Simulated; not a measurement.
For Sc in [Ar] 3d1 4s2, the spin moment of the 3d shell is fixed at a series of values. The calculation used the in-house radial solver at this level: scalar-relativistic Kohn-Sham, PBEsol, spin-polarised, spherical densities, finite nucleus. Wanted, and plotted below: the energy and the exchange splitting.

The energy falls with the moment, to −0.173 eV at M = 1 μB, the largest moment run; with one electron or hole in the shell the exact energy would hardly depend on M, so most of the fall is the functional's fractional-spin error. A fit E = −I M²/4 gives an exchange integral I of about 0.69 eV, and the exchange splitting grows nearly in proportion to M, to 0.692 eV (0.69 eV per μB).

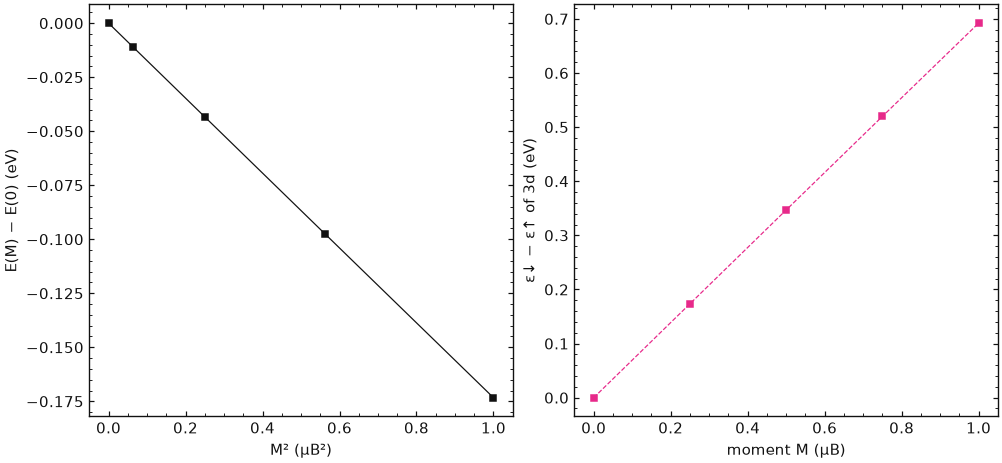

Time and hardware: 5 timed runs behind this took 0.15 to 0.19 s of wall time each (median 0.16 s), on one thread (processor not recorded).
